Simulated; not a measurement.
# AsP: electron bands

A single layer of AsP with a hexagonal cell, 1.3 Å from its lowest to its highest nuclei, a = 3.424 Å in the plane. The bands below were calculated with the PBE functional (a plane-wave cutoff of 420 eV and 6 × 6 × 1 k-points). Dots are the computed points. Zero is the top of the valence band.

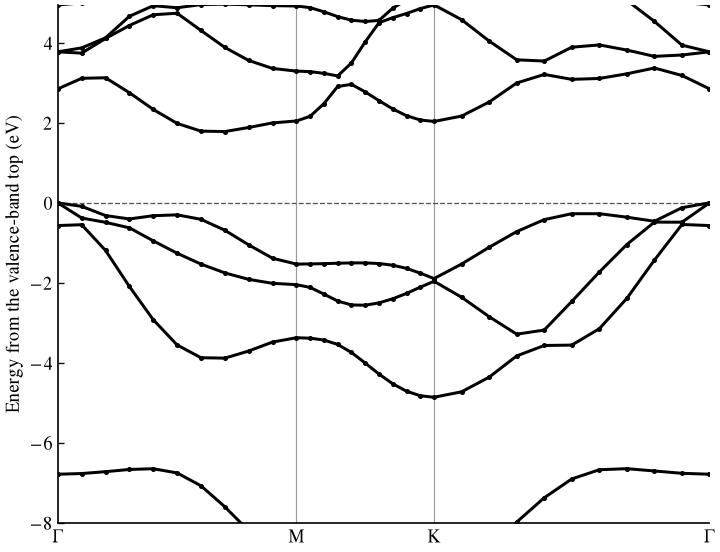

Along this path the valence-band top lies at Γ and the conduction-band bottom between M and Γ (about 30 % of the way from M). The gap between them is 1.78 eV and indirect; the smallest vertical gap is 2.20 eV, between M and Γ (about 40 % of the way from M). The top valence bands (3 of them) reach down to −4.9 eV. Gaps from PBE tend to fall short of measured ones, often by a third or more. The run leaves out spin–orbit coupling, which splits some of these bands by up to a few tenths of an eV.

| point | highest filled (eV) | lowest empty (eV) | difference (eV) |
| --- | --- | --- | --- |
| Γ | 0.00 | 2.85 | 2.85 |
| M | −1.53 | 2.05 | 3.58 |
| K | −1.89 | 2.03 | 3.93 |

Cost of the run (SCF and bands, PBE, AsP, 2 atoms, k-mesh 6×6×1, cutoff 420 eV): 2.2 s of wall time on 4 threads of Arm Neoverse V1, shared host.
